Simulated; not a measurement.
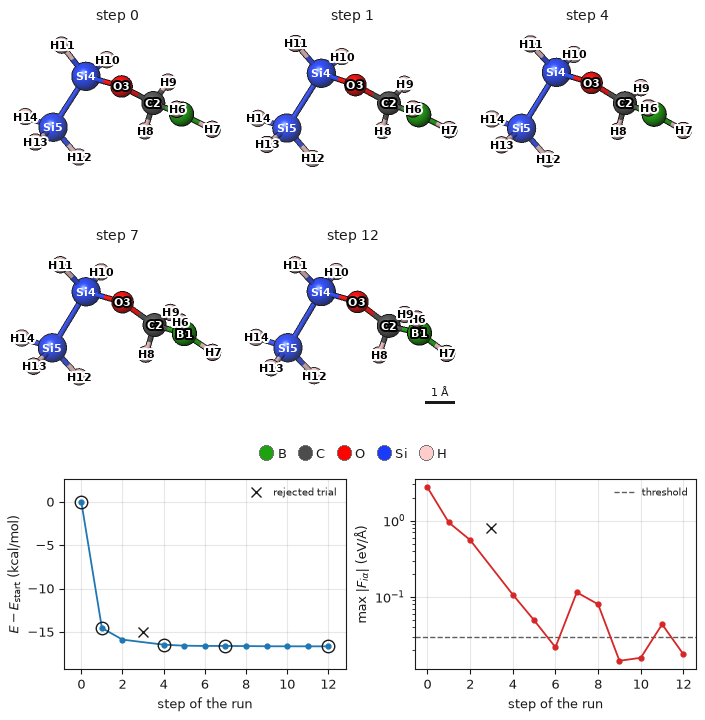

Frames of a relaxation of CH9BOSi2 (coarse preliminary run), marked on the history of the run. Style: ball-and-stick. Shown at a tilt.

The start comes from a force field.

Method: RKS PBE-D4/def2-SVP.

Input
```yaml
crystal:
  periodic: [false, false, false]
  atoms:
    - {symbol: B, position_ang: [-1.469600, 1.967200, 1.195400]}
    - {symbol: C, position_ang: [-1.114800, 0.731500, 0.333700]}
    - {symbol: O, position_ang: [-0.268900, -0.058800, 1.083300]}
    - {symbol: Si, position_ang: [0.308400, -1.426300, 0.153100]}
    - {symbol: Si, position_ang: [1.913000, -0.887300, -1.229400]}
    - {symbol: H, position_ang: [-1.091000, 2.186800, 2.272700]}
    - {symbol: H, position_ang: [-2.226400, 2.816200, 0.727200]}
    - {symbol: H, position_ang: [-0.583400, 1.114800, -0.604000]}
    - {symbol: H, position_ang: [-2.043600, 0.199800, 0.135300]}
    - {symbol: H, position_ang: [-0.897700, -1.945500, -0.607200]}
    - {symbol: H, position_ang: [0.685200, -2.500600, 1.081600]}
    - {symbol: H, position_ang: [1.479500, 0.182300, -2.115300]}
    - {symbol: H, position_ang: [2.996100, -0.359500, -0.432700]}
    - {symbol: H, position_ang: [2.300300, -2.049800, -1.964900]}
basis:
  gaussian: {orbitals: def2-SVP}
hamiltonian: {xc: pbe, dispersion: d4}
relax: {f_tol: 0.03, max_steps: 200}
```

Launched with:
```bash
dft run in.yaml --threads 4 --pin off --events-out ev --progress --plain --max-ram 10444MiB
```

> Describe the path.

H9 moves most after the best rigid fit: 0.46 Å. By element the largest moves are H 0.46 Å, O 0.20 Å, Si 0.16 Å, C 0.14 Å, B 0.13 Å. Some distances before and after: Si4–Si5 2.186 → 2.364 Å, Si5–H14 1.429 → 1.508 Å, O3–Si4 1.752 → 1.688 Å, Si5–H13 1.444 → 1.507 Å. Bond angles that change, for instance: H8–C2–H9 114.2° → 102.4°, C2–O3–Si4 111.2° → 122.4°, B1–C2–O3 107.2° → 115.9°. The energy falls by 16.7 kcal/mol in 11 accepted moves (12 points after the start). The largest force component goes from 2.7 to 0.018 eV/Å. The line search rejected the trial step at point 3 of the run, counted from 0. The forces were under the threshold at step 6 (counted from 0), but the run went on from there. From step 0 to 1: H13 moves most (0.15 Å), energy −14.6 kcal/mol. From step 1 to 4: H9 moves most (0.15 Å), energy −1.92 kcal/mol. From step 4 to 7: H6 moves most (0.22 Å), energy −0.15 kcal/mol. From step 7 to 12: H6 moves most (0.12 Å), energy −0.05 kcal/mol.

```csv
step,"E − E(0), kcal/mol","largest force component, eV/Å",note
0,0.00,2.7130,
1,-14.55,0.9433,
2,-15.89,0.5569,
3,-15.01,0.7910,rejected
4,-16.47,0.1075,
5,-16.59,0.0496,
6,-16.62,0.0220,
7,-16.62,0.1150,
8,-16.63,0.0803,
9,-16.65,0.0146,
10,-16.66,0.0160,
11,-16.66,0.0440,
12,-16.66,0.0178,
```

Run time: the run behind this (14 atoms in its input) took 19 s of wall time on 4 threads of Arm Neoverse V2. The host was shared with other jobs. The program was a development build.
